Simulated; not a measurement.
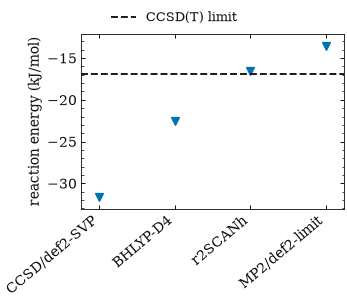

Electronic reaction energy of CH₆O₃Si (C[Si](O)(O)O) + H₂ ([H][H]) → SiH₄O₃ (O[SiH](O)O) + CH₄ (C) (SMILES in brackets) at several levels (functionals in def2-TZVPP unless a basis is named), isolated molecules at PBE0-D4 triple-zeta geometries, minima by their frequencies, no zero-point or thermal terms. The line is frozen-core CCSD(T) at the basis limit (MP2 extrapolated from triple and quadruple zeta, plus CCSD(T) less MP2 in a smaller set). No dispersion term is added to r2SCANh. The distance of CCSD/def2-SVP to the limit includes basis error.

Q: Which level comes closest to the line (CCSD(T) limit), and which misses most?

A: Closest r2SCANh (−16.6 kJ/mol), against −16.9 kJ/mol; farthest CCSD/def2-SVP (−31.7 kJ/mol).

Q: Give the values.

A:
| level | kJ/mol | less CCSD(T) limit |
| --- | --- | --- |
| CCSD/def2-SVP | −31.7 | −14.8 |
| BHLYP-D4 | −22.5 | −5.6 |
| r2SCANh | −16.6 | 0.3 |
| MP2/def2-limit | −13.6 | 3.3 |
| CCSD(T) limit | −16.9 | 0.0 |
